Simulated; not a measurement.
# Neighbours in KBr, shell by shell

KBr (space group F4̄3m, No. 216); a = 7.311 Å. This is the relaxed structure, by PBEsol.

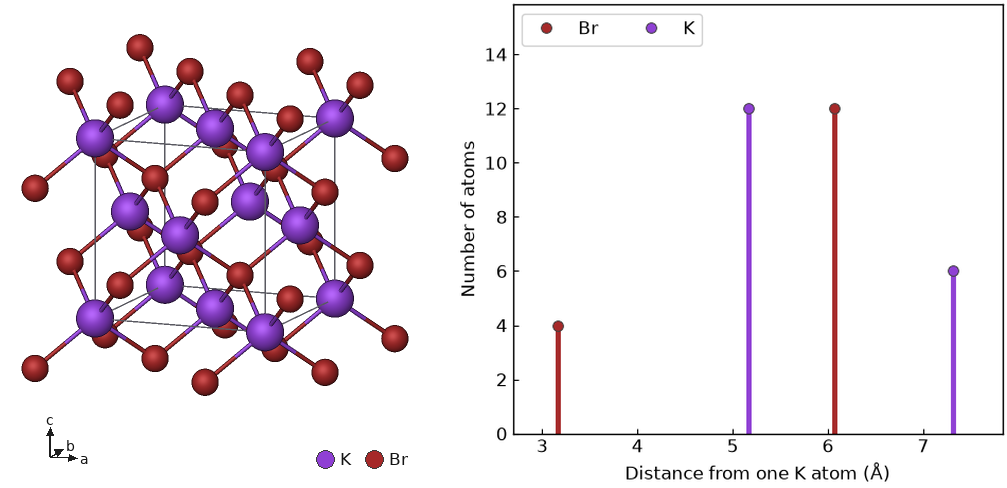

Counting outward from one K, the atoms come in shells: 4 Br at 3.17 Å, 12 K at 5.17 Å, 12 Br at 6.06 Å and 6 K at 7.31 Å. These are the distances at which a pair distribution function of the crystal peaks. The nearest other K atoms lie 5.17 Å away, 1.63 times as far as the first shell.

```
distance (Å)  element  atoms
       3.166       Br      4
       5.169        K     12
       6.062       Br     12
       7.311        K      6
```

The structure was constructed for the calculation and doesn't come from an experiment.

Measured cost: 3.4 s on 4 threads of Intel Xeon Platinum 8259CL at 2.50GHz (Skylake/Cascade Lake), shared host (cell relaxation, PBEsol, KBr, 2 atoms, k-mesh 6×6×6, cutoff 420 eV).
